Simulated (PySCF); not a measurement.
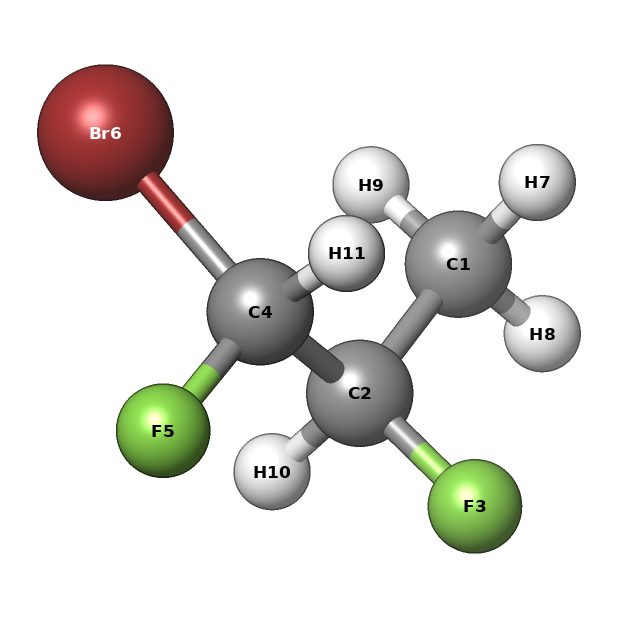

The computed structure is the end point of a GFN2-xTB optimisation. No frequency run is at hand to confirm it as a minimum. Properties computed with B3LYP/pcJ-1 (pcSseg-1 on Br) indirect spin-spin coupling, non-relativistic, gas phase (PySCF 2.14.0). Isotopes: 13C, 19F, 1H.

Give the spin–spin coupling constants of these pairs, with the number of bonds between them: C4/F5, C1/F3, C2/F5, C1/F5, F3/F5, F3/H8, F5/H10.

```tsv
pair	bonds apart	J (Hz)
C4, F5	1	−329.6
C1, F3	2	21.1
C2, F5	2	18.5
C1, F5	3	2.2
F3, F5	3	−21.9
F3, H8	3	12.6
F5, H10	3	14.0
```

Density functionals are unreliable for couplings to fluorine, so those rows may be far off.

The geometry is semi-empirical. Around Br such bond lengths and angles can be off by a tenth of an ångström or more and by several degrees, and values that hang on the shape move with them.

Cost: the PySCF run behind this (11 atoms in its input) took 64 s (wall time) on one thread of Intel Xeon at 2.7 GHz, with a peak memory of 0.95 GiB. The host was shared, so the time is rough.
